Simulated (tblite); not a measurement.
## Geometry relaxation, with input and output: C$_{4}$H$_{12}$FSi$_{2}$ (part 2 of 2)

The same run, continued: C$_{4}$H$_{12}$FSi$_{2}$, multiplicity 2; GFN2-xTB geometry optimisation, gas phase (tblite 0.8.0). It belongs to a series of runs on one base structure; here: H removed from sp3 C.

Geometry of the input (Å):
```
C  -0.4604  -0.7962  -1.5331
C  -0.7200  -0.0697  -0.2273
C  -2.0820  -0.5367  0.3287
C  -0.7863  1.4617  -0.4492
F  0.3718  1.8982  -0.9906
Si 0.6751  -0.5202  1.0802
Si 2.7743  0.0968  0.3425
H  0.0925  -0.3024  -2.3261
H  -0.7221  -1.8445  -1.6528
H  -2.8976  -0.3086  -0.3837
H  -2.1196  -1.6155  0.5127
H  -2.3434  -0.0326  1.2693
H  -1.6026  1.7228  -1.1161
H  -0.9330  2.0025  0.4927
H  0.3394  0.1698  2.3670
H  0.6192  -1.9875  1.3429
H  3.8077  -0.4242  1.2861
H  2.9221  1.5671  0.3028
H  3.0552  -0.4714  -0.9943
```

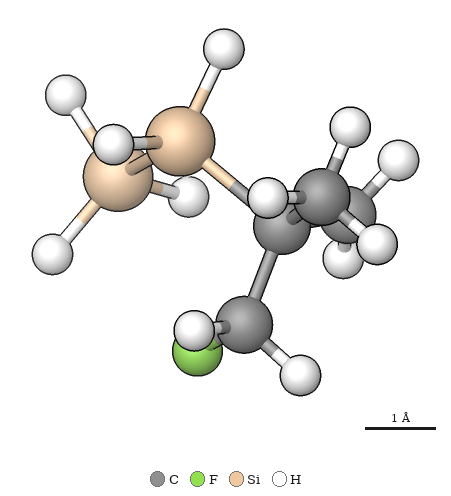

**Figure 1.** The geometry at step 80 of the log (ball-and-stick view, seen at a tilt).

Trajectory as extended XYZ, continued
```
19
Properties=species:S:1:pos:R:3:forces:R:3 step=53 energy=-619.97654
C    -0.3741   -0.8063   -1.4138    0.0080   0.0000   0.0070
C    -0.7727   -0.0702   -0.2266    0.0040   0.0230  -0.0130
C    -2.1103   -0.5217    0.3486    0.0170   0.0070  -0.0020
C    -0.8162    1.4352   -0.4552   -0.0030   0.0020  -0.0020
F     0.3963    1.9190   -0.8928   -0.0260  -0.0120   0.0140
Si    0.6750   -0.5064    1.0307    0.0050   0.0020   0.0170
Si    2.7657    0.1173    0.2788   -0.0260  -0.0050   0.0020
H     0.2644   -0.3542   -2.1474   -0.0070  -0.0060   0.0030
H    -0.6833   -1.8228   -1.5555    0.0040   0.0030  -0.0010
H    -2.9193   -0.2775   -0.3408   -0.0010  -0.0160   0.0080
H    -2.1079   -1.5961    0.5084   -0.0080   0.0020  -0.0110
H    -2.3119   -0.0336    1.2998    0.0060   0.0070   0.0010
H    -1.5512    1.6985   -1.2269    0.0210  -0.0010   0.0170
H    -1.0496    1.9718    0.4716    0.0060  -0.0130  -0.0190
H     0.2838    0.0963    2.3256    0.0000   0.0110  -0.0140
H     0.4771   -1.9486    1.2415    0.0050   0.0040  -0.0070
H     3.7628   -0.4694    1.1832    0.0000  -0.0100  -0.0020
H     2.9935    1.5609    0.2865   -0.0020   0.0020   0.0060
H     3.0681   -0.3828   -1.0638   -0.0020   0.0030  -0.0050
19
Properties=species:S:1:pos:R:3:forces:R:3 step=57 energy=-619.97695
C    -0.3703   -0.8079   -1.4090    0.0070  -0.0090   0.0040
C    -0.7739   -0.0692   -0.2258    0.0040  -0.0160   0.0120
C    -2.1119   -0.5218    0.3474   -0.0030   0.0000   0.0040
C    -0.8168    1.4346   -0.4564    0.0060  -0.0030   0.0030
F     0.4016    1.9192   -0.8730    0.0230   0.0080  -0.0040
Si    0.6743   -0.5033    1.0348   -0.0100   0.0020  -0.0090
Si    2.7613    0.1189    0.2737    0.0100  -0.0040   0.0030
H     0.2702   -0.3580   -2.1418   -0.0030   0.0020  -0.0050
H    -0.6733   -1.8267   -1.5454    0.0000  -0.0050  -0.0050
H    -2.9209   -0.2781   -0.3420    0.0020  -0.0010   0.0030
H    -2.1131   -1.5966    0.5055    0.0140   0.0030  -0.0090
H    -2.3150   -0.0356    1.2994    0.0080   0.0090  -0.0020
H    -1.5362    1.6981   -1.2408   -0.0200  -0.0020  -0.0030
H    -1.0654    1.9705    0.4654   -0.0080   0.0060   0.0130
H     0.2866    0.1011    2.3286   -0.0080   0.0190   0.0010
H     0.4743   -1.9447    1.2468    0.0050  -0.0010  -0.0040
H     3.7652   -0.4828    1.1619   -0.0100  -0.0100  -0.0040
H     3.0012    1.5610    0.2989   -0.0120  -0.0110   0.0010
H     3.0523   -0.3695   -1.0764   -0.0070   0.0120   0.0030
19
Properties=species:S:1:pos:R:3:forces:R:3 step=62 energy=-619.97752
C    -0.3676   -0.8116   -1.4077    0.0030   0.0020  -0.0020
C    -0.7725   -0.0723   -0.2250    0.0020   0.0120  -0.0120
C    -2.1121   -0.5242    0.3454    0.0080   0.0010  -0.0070
C    -0.8120    1.4324   -0.4554   -0.0080   0.0010   0.0000
F     0.4139    1.9164   -0.8543   -0.0300  -0.0010   0.0020
Si    0.6715   -0.4976    1.0418    0.0070   0.0020   0.0010
Si    2.7570    0.1188    0.2722   -0.0030  -0.0040   0.0010
H     0.2591   -0.3563   -2.1492    0.0030  -0.0030   0.0040
H    -0.6609   -1.8341   -1.5391   -0.0020   0.0020  -0.0010
H    -2.9205   -0.2837   -0.3455    0.0040   0.0170  -0.0040
H    -2.1121   -1.5993    0.5007    0.0110   0.0010   0.0200
H    -2.3157   -0.0352    1.2958   -0.0020  -0.0130   0.0010
H    -1.5224    1.6982   -1.2483    0.0120  -0.0090   0.0080
H    -1.0741    1.9670    0.4645    0.0110  -0.0050  -0.0110
H     0.2828    0.1229    2.3285   -0.0060  -0.0010  -0.0100
H     0.4738   -1.9382    1.2604    0.0000   0.0040   0.0080
H     3.7667   -0.5023    1.1384    0.0000  -0.0180   0.0090
H     3.0060    1.5581    0.3164   -0.0070   0.0040   0.0040
H     3.0292   -0.3495   -1.0880   -0.0030   0.0060  -0.0100
19
Properties=species:S:1:pos:R:3:forces:R:3 step=66 energy=-619.97787
C    -0.3617   -0.8147   -1.4031   -0.0060   0.0060  -0.0060
C    -0.7721   -0.0720   -0.2247    0.0090  -0.0080   0.0110
C    -2.1119   -0.5242    0.3440    0.0070   0.0010   0.0070
C    -0.8126    1.4315   -0.4558    0.0000  -0.0020  -0.0040
F     0.4161    1.9187   -0.8393    0.0040   0.0100  -0.0150
Si    0.6709   -0.4940    1.0441   -0.0010  -0.0030  -0.0040
Si    2.7547    0.1175    0.2692    0.0100   0.0000  -0.0030
H     0.2637   -0.3594   -2.1454    0.0080  -0.0020  -0.0030
H    -0.6537   -1.8380   -1.5329   -0.0020   0.0080   0.0000
H    -2.9198   -0.2799   -0.3470    0.0120  -0.0120   0.0070
H    -2.1092   -1.5991    0.5014   -0.0100   0.0050  -0.0050
H    -2.3160   -0.0373    1.2954   -0.0010   0.0000   0.0020
H    -1.5127    1.6945   -1.2576   -0.0130   0.0040  -0.0080
H    -1.0859    1.9659    0.4602   -0.0040  -0.0010   0.0040
H     0.2809    0.1320    2.3272   -0.0050  -0.0020  -0.0010
H     0.4732   -1.9339    1.2656   -0.0030   0.0000   0.0130
H     3.7657   -0.5213    1.1226   -0.0080  -0.0040  -0.0060
H     3.0069    1.5561    0.3280    0.0020  -0.0040   0.0090
H     3.0138   -0.3331   -1.1000    0.0010   0.0050   0.0010
19
Properties=species:S:1:pos:R:3:forces:R:3 step=71 energy=-619.97828
C    -0.3614   -0.8145   -1.4056   -0.0020  -0.0010   0.0000
C    -0.7675   -0.0736   -0.2243   -0.0090   0.0100  -0.0140
C    -2.1076   -0.5260    0.3446   -0.0050  -0.0020  -0.0030
C    -0.8108    1.4302   -0.4571   -0.0020   0.0050   0.0000
F     0.4189    1.9223   -0.8332   -0.0120  -0.0040  -0.0040
Si    0.6714   -0.4903    1.0483    0.0010   0.0000   0.0070
Si    2.7540    0.1158    0.2671   -0.0140   0.0010   0.0020
H     0.2612   -0.3598   -2.1509    0.0040   0.0010   0.0070
H    -0.6465   -1.8401   -1.5293   -0.0040  -0.0050  -0.0060
H    -2.9130   -0.2832   -0.3488   -0.0110   0.0020  -0.0050
H    -2.1083   -1.6005    0.5021    0.0100  -0.0090  -0.0020
H    -2.3162   -0.0397    1.2952    0.0140   0.0090   0.0020
H    -1.5067    1.6924   -1.2637   -0.0010  -0.0080   0.0140
H    -1.0916    1.9620    0.4586    0.0020   0.0050  -0.0110
H     0.2735    0.1469    2.3229    0.0030   0.0000   0.0070
H     0.4713   -1.9275    1.2847   -0.0030  -0.0010   0.0050
H     3.7631   -0.5445    1.1050    0.0080  -0.0030  -0.0060
H     3.0096    1.5525    0.3477    0.0140   0.0000   0.0110
H     2.9968   -0.3130   -1.1115    0.0090   0.0010  -0.0030
19
Properties=species:S:1:pos:R:3:forces:R:3 step=75 energy=-619.97863
C    -0.3593   -0.8151   -1.4047    0.0000  -0.0050  -0.0040
C    -0.7672   -0.0724   -0.2256    0.0090  -0.0230   0.0200
C    -2.1062   -0.5263    0.3452    0.0050   0.0030  -0.0110
C    -0.8127    1.4308   -0.4594   -0.0080  -0.0140   0.0000
F     0.4160    1.9270   -0.8317    0.0010  -0.0040  -0.0050
Si    0.6710   -0.4887    1.0509   -0.0220   0.0030  -0.0050
Si    2.7512    0.1146    0.2644    0.0230  -0.0020   0.0000
H     0.2704   -0.3628   -2.1454    0.0000  -0.0020   0.0020
H    -0.6446   -1.8411   -1.5279    0.0000   0.0060  -0.0060
H    -2.9118   -0.2832   -0.3485   -0.0090  -0.0020   0.0170
H    -2.1052   -1.6018    0.5012    0.0040   0.0230   0.0040
H    -2.3108   -0.0381    1.2965   -0.0010  -0.0160  -0.0210
H    -1.5070    1.6874   -1.2678   -0.0160   0.0100  -0.0150
H    -1.1003    1.9628    0.4534    0.0060   0.0110   0.0090
H     0.2706    0.1518    2.3228    0.0060   0.0060   0.0110
H     0.4685   -1.9245    1.2949   -0.0020   0.0020  -0.0030
H     3.7614   -0.5614    1.0903   -0.0030   0.0050  -0.0130
H     3.0155    1.5491    0.3639    0.0090  -0.0090   0.0070
H     2.9908   -0.2987   -1.1205   -0.0010   0.0080   0.0140
19
Properties=species:S:1:pos:R:3:forces:R:3 step=80 energy=-619.97912
C    -0.3594   -0.8166   -1.4085    0.0090   0.0030   0.0080
C    -0.7638   -0.0757   -0.2271   -0.0120   0.0180  -0.0130
C    -2.1024   -0.5296    0.3421   -0.0090  -0.0030   0.0100
C    -0.8134    1.4282   -0.4619    0.0020   0.0060  -0.0050
F     0.4169    1.9278   -0.8262   -0.0060  -0.0100  -0.0100
Si    0.6673   -0.4813    1.0599    0.0150   0.0070  -0.0020
Si    2.7486    0.1123    0.2632   -0.0110   0.0010   0.0110
H     0.2697   -0.3639   -2.1494    0.0050   0.0000  -0.0020
H    -0.6356   -1.8453   -1.5270   -0.0050  -0.0020  -0.0050
H    -2.9108   -0.2890   -0.3485   -0.0040   0.0000  -0.0050
H    -2.0992   -1.6036    0.5016   -0.0030  -0.0170  -0.0020
H    -2.3059   -0.0413    1.2923   -0.0140   0.0060   0.0170
H    -1.5037    1.6832   -1.2757    0.0060  -0.0010   0.0110
H    -1.1064    1.9622    0.4489    0.0020  -0.0140  -0.0100
H     0.2640    0.1753    2.3230    0.0090   0.0040   0.0010
H     0.4623   -1.9137    1.3233   -0.0010   0.0060  -0.0120
H     3.7616   -0.5951    1.0555    0.0150  -0.0130   0.0090
H     3.0313    1.5395    0.4006    0.0070   0.0070   0.0060
H     2.9693   -0.2639   -1.1340   -0.0040   0.0020  -0.0060
19
Properties=species:S:1:pos:R:3:forces:R:3 step=84 energy=-619.97967
C    -0.3508   -0.8194   -1.4049   -0.0080  -0.0040   0.0030
C    -0.7644   -0.0749   -0.2290   -0.0020  -0.0240   0.0220
C    -2.1019   -0.5319    0.3426   -0.0060  -0.0040   0.0020
C    -0.8182    1.4272   -0.4689    0.0070  -0.0170   0.0040
F     0.4132    1.9277   -0.8264    0.0070   0.0110  -0.0120
Si    0.6673   -0.4709    1.0664   -0.0320   0.0030  -0.0180
Si    2.7478    0.1096    0.2641    0.0290   0.0020  -0.0030
H     0.2826   -0.3688   -2.1439   -0.0060   0.0010   0.0120
H    -0.6317   -1.8468   -1.5278   -0.0010   0.0070   0.0050
H    -2.9131   -0.2919   -0.3456    0.0110  -0.0090  -0.0080
H    -2.0952   -1.6066    0.5008   -0.0090   0.0060  -0.0010
H    -2.3066   -0.0440    1.2936    0.0040  -0.0090  -0.0020
H    -1.5042    1.6767   -1.2873   -0.0010   0.0090   0.0020
H    -1.1190    1.9595    0.4395    0.0020   0.0130  -0.0030
H     0.2650    0.1944    2.3254    0.0080   0.0080  -0.0040
H     0.4550   -1.9000    1.3403    0.0030  -0.0010  -0.0120
H     3.7648   -0.6347    1.0185   -0.0040  -0.0040   0.0050
H     3.0518    1.5284    0.4414    0.0050   0.0070   0.0080
H     2.9478   -0.2245   -1.1471   -0.0070   0.0030   0.0000
19
Properties=species:S:1:pos:R:3:forces:R:3 step=88 energy=-619.98005
C    -0.3508   -0.8205   -1.4057   -0.0090  -0.0010   0.0060
C    -0.7648   -0.0774   -0.2289    0.0000   0.0180  -0.0090
C    -2.1017   -0.5353    0.3432    0.0030  -0.0010  -0.0060
C    -0.8185    1.4247   -0.4717   -0.0050   0.0140   0.0010
F     0.4110    1.9260   -0.8365   -0.0060  -0.0110   0.0050
Si    0.6645   -0.4642    1.0673    0.0360  -0.0050   0.0050
Si    2.7514    0.1086    0.2677   -0.0150   0.0060   0.0000
H     0.2819   -0.3686   -2.1444   -0.0040   0.0050   0.0120
H    -0.6321   -1.8467   -1.5314   -0.0070  -0.0140   0.0070
H    -2.9123   -0.2977   -0.3459   -0.0020  -0.0010  -0.0090
H    -2.0938   -1.6096    0.5022   -0.0050  -0.0070   0.0000
H    -2.3067   -0.0478    1.2941    0.0000  -0.0010  -0.0020
H    -1.5081    1.6762   -1.2868   -0.0010  -0.0100   0.0020
H    -1.1157    1.9594    0.4368    0.0080   0.0090  -0.0010
H     0.2659    0.2096    2.3233    0.0030   0.0020  -0.0130
H     0.4518   -1.8918    1.3481    0.0030  -0.0030  -0.0070
H     3.7665   -0.6549    1.0055   -0.0090   0.0000   0.0030
H     3.0642    1.5235    0.4651    0.0060  -0.0040   0.0070
H     2.9375   -0.2042   -1.1501    0.0020   0.0020   0.0000
19
Properties=species:S:1:pos:R:3:forces:R:3 step=93 energy=-619.98037
C    -0.3510   -0.8219   -1.4022    0.0000   0.0000  -0.0030
C    -0.7664   -0.0761   -0.2280    0.0000  -0.0090   0.0070
C    -2.1024   -0.5366    0.3433   -0.0020   0.0010   0.0020
C    -0.8220    1.4255   -0.4742    0.0030  -0.0070   0.0020
F     0.4064    1.9241   -0.8451    0.0080   0.0000  -0.0030
Si    0.6678   -0.4619    1.0655   -0.0190  -0.0020  -0.0010
Si    2.7536    0.1096    0.2691    0.0100   0.0000  -0.0080
H     0.2877   -0.3698   -2.1355   -0.0020  -0.0070  -0.0060
H    -0.6374   -1.8469   -1.5314    0.0010   0.0080   0.0100
H    -2.9129   -0.2998   -0.3465    0.0020   0.0030   0.0010
H    -2.0949   -1.6113    0.5019    0.0050   0.0030  -0.0020
H    -2.3071   -0.0500    1.2947   -0.0100   0.0020  -0.0010
H    -1.5148    1.6729   -1.2875   -0.0030   0.0000  -0.0010
H    -1.1142    1.9642    0.4333   -0.0020   0.0040   0.0060
H     0.2708    0.2148    2.3204    0.0020  -0.0020  -0.0060
H     0.4513   -1.8892    1.3443    0.0080  -0.0020   0.0000
H     3.7649   -0.6658    1.0003   -0.0100   0.0040  -0.0020
H     3.0749    1.5205    0.4809    0.0030  -0.0020   0.0030
H     2.9361   -0.1928   -1.1515    0.0060   0.0070   0.0030
19
Properties=species:S:1:pos:R:3:forces:R:3 step=97 energy=-619.98055
C    -0.3511   -0.8227   -1.4017    0.0000  -0.0040   0.0040
C    -0.7662   -0.0773   -0.2269    0.0000   0.0050  -0.0030
C    -2.1023   -0.5392    0.3430   -0.0020   0.0040  -0.0040
C    -0.8222    1.4238   -0.4756    0.0030   0.0030   0.0030
F     0.4078    1.9212   -0.8441   -0.0020   0.0000  -0.0090
Si    0.6665   -0.4572    1.0676    0.0080   0.0000  -0.0020
Si    2.7535    0.1098    0.2681   -0.0110   0.0010   0.0030
H     0.2867   -0.3724   -2.1367   -0.0040  -0.0030  -0.0010
H    -0.6343   -1.8487   -1.5258    0.0000  -0.0090   0.0000
H    -2.9113   -0.3036   -0.3488   -0.0060   0.0000  -0.0020
H    -2.0925   -1.6140    0.5009   -0.0010   0.0050   0.0030
H    -2.3107   -0.0524    1.2935   -0.0030  -0.0020  -0.0010
H    -1.5135    1.6683   -1.2914    0.0090   0.0060   0.0070
H    -1.1156    1.9656    0.4299   -0.0070  -0.0050   0.0000
H     0.2704    0.2312    2.3156   -0.0010  -0.0050   0.0040
H     0.4512   -1.8828    1.3556    0.0050   0.0000   0.0020
H     3.7608   -0.6877    0.9794    0.0000  -0.0040   0.0010
H     3.0891    1.5129    0.5080    0.0010   0.0010   0.0000
H     2.9241   -0.1656   -1.1588    0.0100   0.0060  -0.0040
19
Properties=species:S:1:pos:R:3:forces:R:3 step=102 energy=-619.98070
C    -0.3496   -0.8253   -1.3974    0.0010  -0.0060  -0.0020
C    -0.7673   -0.0763   -0.2256   -0.0020  -0.0070  -0.0010
C    -2.1043   -0.5380    0.3422    0.0000  -0.0020   0.0020
C    -0.8229    1.4241   -0.4765   -0.0030  -0.0040  -0.0060
F     0.4066    1.9207   -0.8468    0.0040   0.0060   0.0080
Si    0.6675   -0.4564    1.0665   -0.0120   0.0020   0.0060
Si    2.7531    0.1112    0.2667    0.0120  -0.0010  -0.0050
H     0.2885   -0.3768   -2.1334   -0.0050  -0.0030   0.0010
H    -0.6357   -1.8508   -1.5212    0.0020   0.0010   0.0020
H    -2.9130   -0.3031   -0.3504    0.0030  -0.0010  -0.0010
H    -2.0932   -1.6126    0.5003   -0.0050  -0.0020   0.0010
H    -2.3153   -0.0529    1.2929    0.0030   0.0080   0.0000
H    -1.5130    1.6673   -1.2930   -0.0100   0.0050  -0.0090
H    -1.1197    1.9664    0.4275    0.0110   0.0020   0.0040
H     0.2729    0.2318    2.3157    0.0010  -0.0070  -0.0010
H     0.4551   -1.8822    1.3559    0.0020   0.0020  -0.0010
H     3.7575   -0.6959    0.9716    0.0010  -0.0040   0.0010
H     3.0965    1.5103    0.5189   -0.0040   0.0040   0.0000
H     2.9267   -0.1524   -1.1624    0.0030   0.0070   0.0030
19
Properties=species:S:1:pos:R:3:forces:R:3 step=106 energy=-619.98083
C    -0.3491   -0.8294   -1.3952   -0.0010   0.0010  -0.0030
C    -0.7684   -0.0770   -0.2262    0.0020  -0.0010  -0.0010
C    -2.1054   -0.5386    0.3418    0.0020  -0.0020   0.0000
C    -0.8236    1.4235   -0.4792    0.0000  -0.0010   0.0030
F     0.4064    1.9207   -0.8479   -0.0010  -0.0050  -0.0020
Si    0.6667   -0.4525    1.0670    0.0040   0.0010  -0.0020
Si    2.7539    0.1119    0.2659   -0.0020   0.0000   0.0020
H     0.2864   -0.3815   -2.1335    0.0000  -0.0020  -0.0040
H    -0.6344   -1.8553   -1.5165    0.0000  -0.0010   0.0030
H    -2.9134   -0.3061   -0.3525    0.0010   0.0030   0.0030
H    -2.0935   -1.6130    0.5010   -0.0030  -0.0020   0.0040
H    -2.3177   -0.0525    1.2919    0.0030   0.0070  -0.0050
H    -1.5139    1.6681   -1.2957    0.0030  -0.0030   0.0030
H    -1.1183    1.9656    0.4256   -0.0040   0.0010  -0.0010
H     0.2721    0.2388    2.3144    0.0000  -0.0040   0.0010
H     0.4574   -1.8776    1.3627   -0.0020   0.0020  -0.0050
H     3.7532   -0.7134    0.9570    0.0030  -0.0010   0.0000
H     3.1063    1.5050    0.5385   -0.0030   0.0030   0.0030
H     2.9255   -0.1276   -1.1675   -0.0010   0.0020   0.0010
```

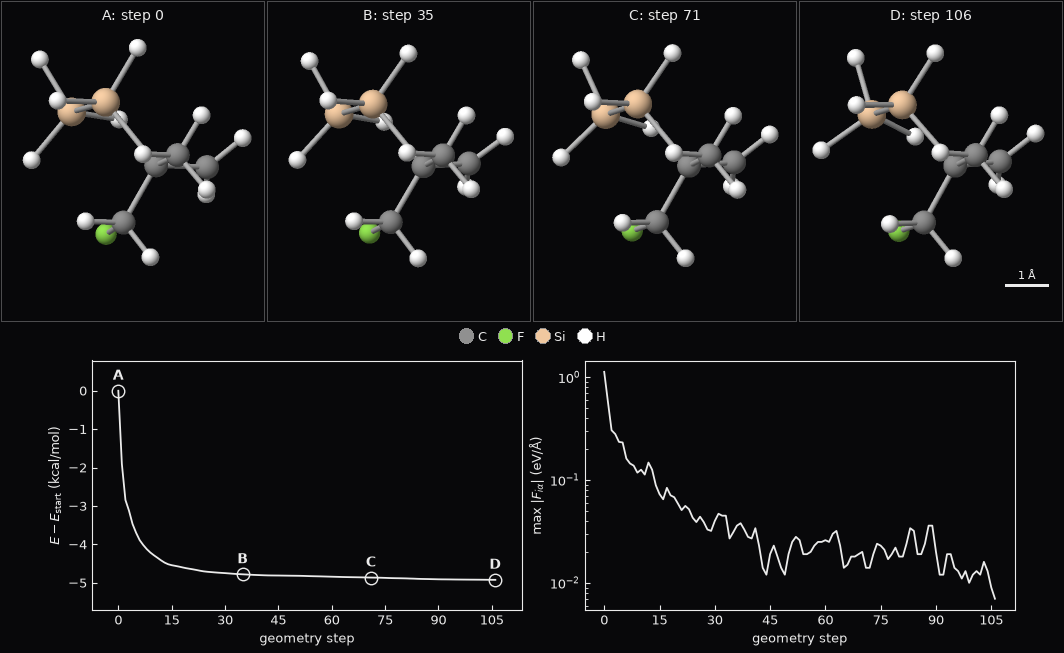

**Figure 2.** Frames of the relaxation (ball-and-stick view, seen at a tilt) above the curves, on which the letters mark them (steps are counted from 0).

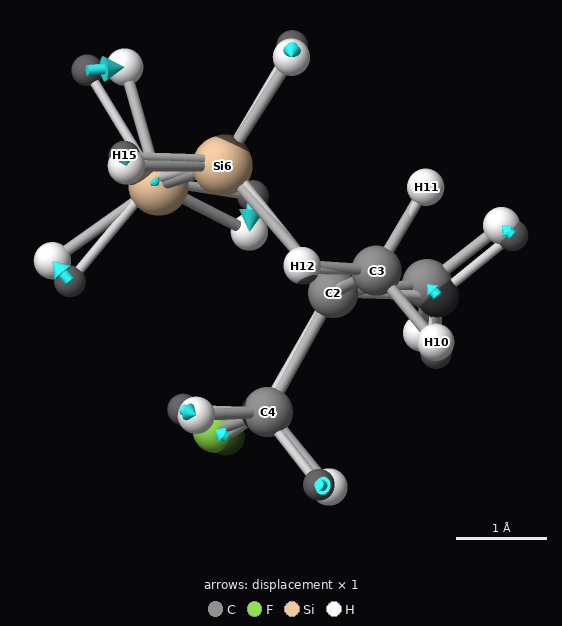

**Figure 3.** Start (faint) and end (solid) with the displacements as teal arrows, at true length (ball-and-stick view, seen at a tilt). The two geometries are laid on each other by the best rigid fit. The largest move after the best rigid fit is that of H17, 0.44 Å. By element the largest moves are H 0.44 Å, C 0.18 Å, F 0.15 Å, Si 0.08 Å. Distances before and after: C1–C2 1.517 → 1.452 Å, C2–C4 1.549 → 1.523 Å, C4–F5 1.351 → 1.377 Å, Si6–H16 1.492 → 1.470 Å. Among the angles that change: C1–C2–Si6 110.0° → 102.7°, C2–Si6–H16 108.4° → 102.3°, Si7–Si6–H16 110.7° → 115.8°. The energy falls by 4.92 kcal/mol in 106 geometry steps. Largest force component: 1.1 eV/Å at the start, 0.007 eV/Å at the end. (Atoms are counted from 1 in the order of the input.)

Key numbers

```tsv
quantity	value
outcome	converged
total energy	−619.9808 eV
wall time	0.85 s
peak memory	0.18 GiB
```

Hardware used: one thread of Arm Neoverse V1. The host was shared with other jobs.
